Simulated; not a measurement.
BrClFH3Si2 (SMILES F[Si]([SiH3])(Cl)Br)

| atom | x (Å) | y (Å) | z (Å) |
| --- | --- | --- | --- |
| F | 0.3893 | 0.2310 | -2.2254 |
| Si | -0.4261 | 0.4592 | -0.8798 |
| Si | 0.5896 | -0.6225 | 0.9192 |
| Cl | -2.3118 | -0.2484 | -1.1986 |
| Br | -0.5204 | 2.6362 | -0.5365 |
| H | 0.6419 | -2.0810 | 0.6461 |
| H | -0.2300 | -0.3530 | 2.1263 |
| H | 1.9595 | -0.0785 | 1.0929 |

Geometry: PBE0-D4/def2-TZVP.

Level of theory: RKS PBE0-D4/def2-TZVPP.

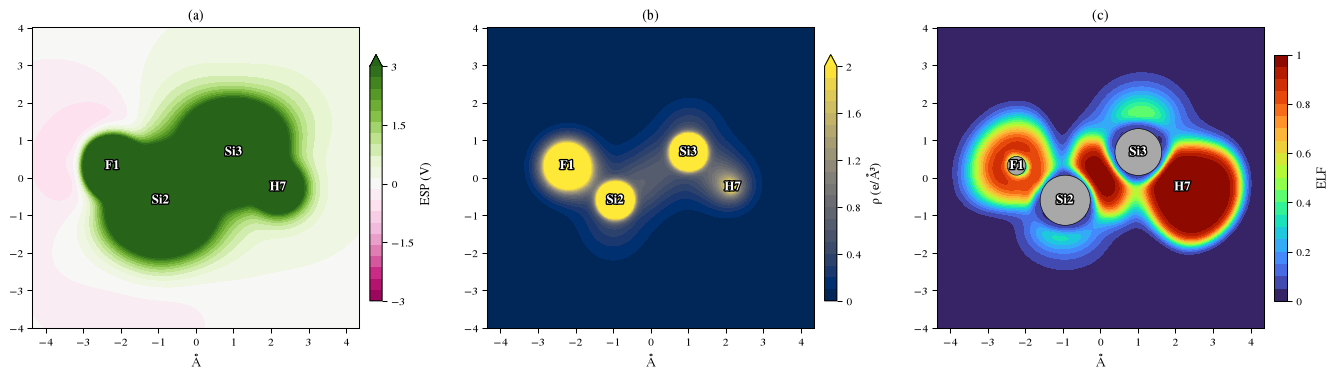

Figure 1. (a) electrostatic potential; (b) total electron density; (c) electron localisation function on the plane of atoms Si2, Si3 and H7. Grey discs cover the atomic cores in the ELF map.

What do the fields say about this system?

Answer. The plane passes through F, Si and H nuclei. Si–F (1.59 Å): ρ at the midpoint is about 1.2 e/Å³; the ELF peaks at about 0.85 in the valence shell of F, 0.6 Å from its nucleus, and is about 0.55 at the midpoint. Si–Si (2.33 Å): the density is about 0.67 e/Å³ at the midpoint; the ELF peaks at about 1 between the atoms; localised, covalent bonding. Si–H (1.48 Å): the density is about 0.8 e/Å³ at the midpoint; the ELF climbs to about 1 towards the hydrogen, as it does in any bond to H. The ELF also peaks beside F1, away from the bonds: lone-pair regions. In this plane, outside the dense part of the molecule, the potential is most negative (−0.6 V) near F1.

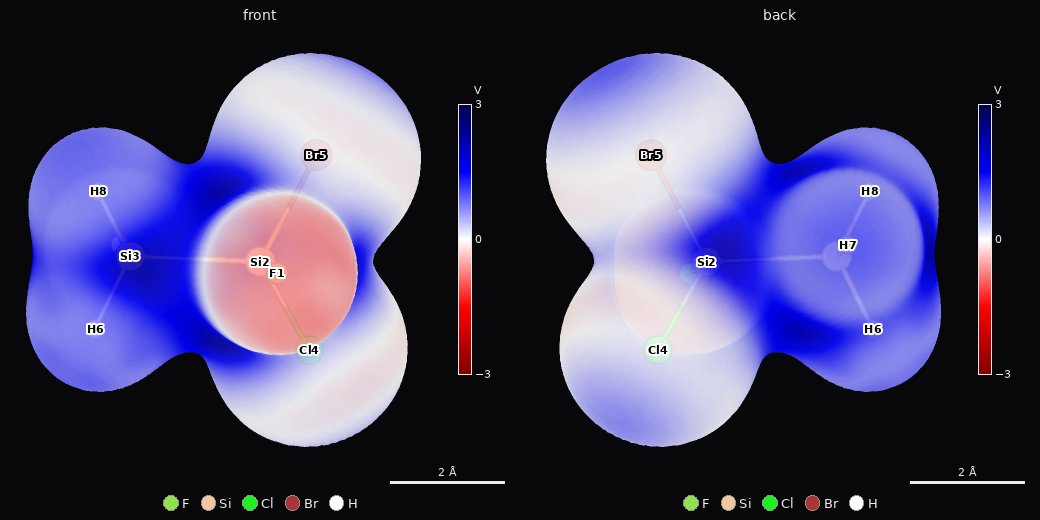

Figure 2. The electrostatic potential painted on the density surface at 0.004 e/bohr³, seen from the front and from behind; the colour scale runs from red (negative) to blue (positive).

Which sites attract a positive test charge, and which a negative one?

Answer. A positive charge is drawn to the negative regions and a negative charge to the positive ones. The most negative region (about −0.7 V, or −16 kcal/mol for a unit charge) lies over F1, the most positive (about +2.2 V, or +51 kcal/mol for a unit charge) over Si2 and Si3. Cl4 shows a σ-hole: about +0.7 V, or +16 kcal/mol for a unit charge at the tip opposite its bond, against about 0.0 V on its flanks. Br5 shows a σ-hole: about +0.9 V, or +21 kcal/mol for a unit charge at the tip opposite its bond, against about 0.0 V on its flanks.

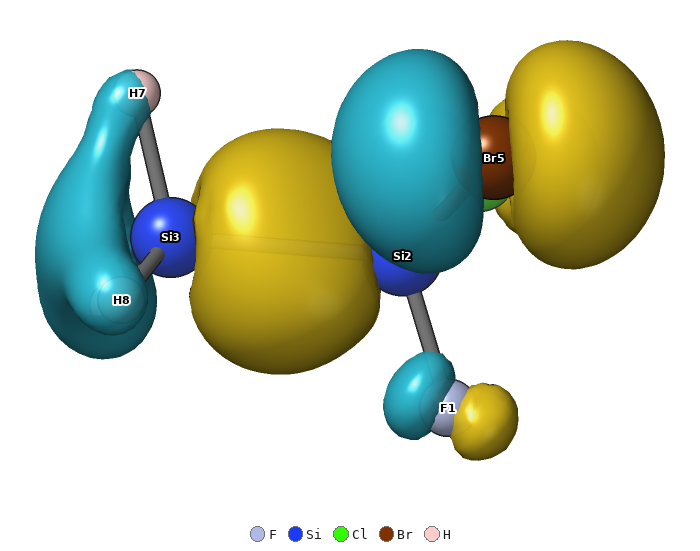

Figure 3. The HOMO at ±0.1 Å⁻³ᐟ² (yellow and cyan are the two phases), seen from one side.

Describe this orbital and give its energy.

Answer. It lies mainly on Br5 (about 40 %), Si3 (about 20 %), Si2 (about 20 %) and Cl4 (about 10 %). Its energy is −8.57 eV.

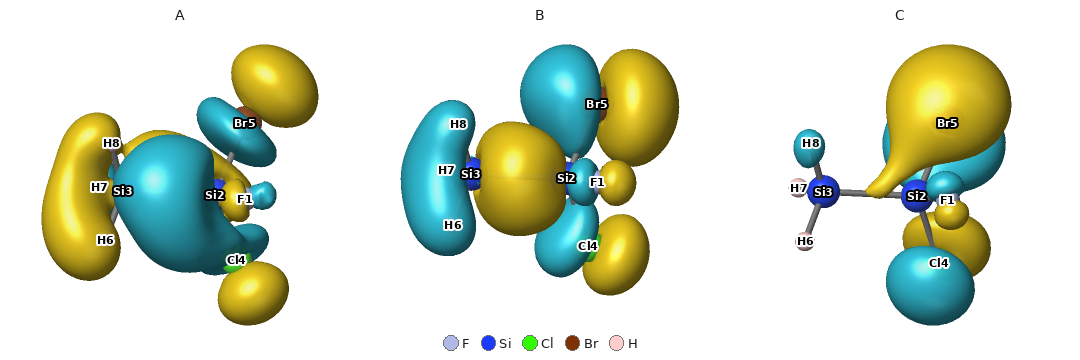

Figure 4. Three frontier orbitals at ±0.06 Å⁻³ᐟ² (yellow and cyan are the two phases), in no order.

Which picture is the HOMO−1, the HOMO and the LUMO?

Answer. C is the HOMO−1 (−8.94 eV). It lies mainly on Br5 (about 75 %) and Cl4 (about 15 %); largely a lone pair of Br5. B is the HOMO (−8.57 eV). By Hirshfeld shares it lies mainly on Br5 (about 40 %), Si3 (about 20 %), Si2 (about 20 %) and Cl4 (about 10 %). A is the LUMO (−0.72 eV). By Hirshfeld shares it lies mainly on Si2 (about 35 %), Si3 (about 25 %), Br5 (about 15 %) and Cl4 (about 10 %).

What is the HOMO–LUMO gap?

Answer. 7.85 eV between the orbital energies.

Time and hardware: the PBE0-D4/def2-TZVPP single point behind this (8 atoms in its input) took 2.4 s (wall time) on 4 threads of Intel Xeon 6975P-C. The command was `dft run in.yaml --threads 4 --pin off --events-out ev --progress --plain --max-ram 10444MiB`. The host was shared, so the time is rough. The program was a development build.
